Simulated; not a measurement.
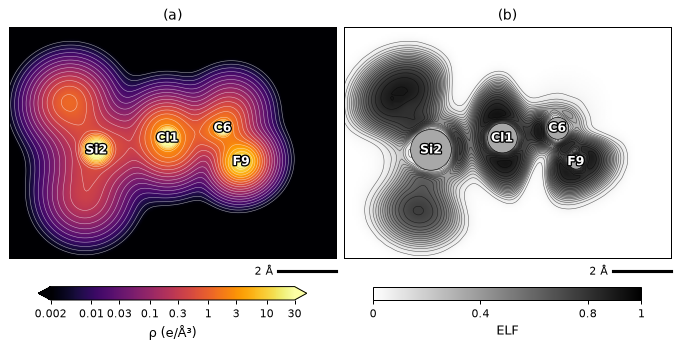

Figure. CClF$_{3}$···Cl$_{3}$Si (doublet). (a) total electron density; (b) electron localisation function on the plane of atoms Cl1, C6 and F9. Grey discs cover the atomic cores in the ELF map.

A transition-state structure; geometry: PBE0-D4/def2-TZVP.

These are results of an electronic-structure code, UKS PBE0-D4/def2-TZVPP, not measurements.

```xyz
9

Cl    0.0570    0.0042    0.3210
Si   -0.3374    0.0456   -2.1321
Cl   -0.1290   -1.8413   -2.8618
Cl   -2.2219    0.7246   -2.4846
Cl    1.0229    1.2829   -3.0018
C     0.3531   -0.0456    2.2247
F     1.2943   -0.9249    2.4858
F    -0.7658   -0.3932    2.8199
F     0.7267    1.1477    2.6288
```

Question: Read the bonding off the picture.

Answer: Atoms in the plane: Cl, Si, C and F.
Si2···Cl1 (2.48 Å): the density falls to about 0.41 e/Å³ on the way; the ELF peaks at about 0.75 between the atoms.
C–F (1.31 Å): ρ at the midpoint is about 2.6 e/Å³; the ELF peaks at about 0.85 between the atoms, as expected for a polar covalent bond.
C–Cl (1.93 Å): ρ at the midpoint is about 1 e/Å³; the ELF peaks at about 0.90 between the atoms, as expected for localised, covalent bonding.
The ELF also peaks beside Cl1, F9 and Cl3, away from the bonds: non-bonding electrons, paired or unpaired.

Run time: the PBE0-D4/def2-TZVPP run behind this (9 atoms in its input) needed 13 s (wall time) on one NVIDIA H100 GPU, with 4 threads of AMD EPYC 7R13. The command was `dft run in.yaml --threads 4 --pin off --events-out ev --progress --plain --max-ram 66560MiB --backend cuda --devices 0, --max-vram 37GiB`. The host and GPU were shared, so the time is rough. The program was a development build.
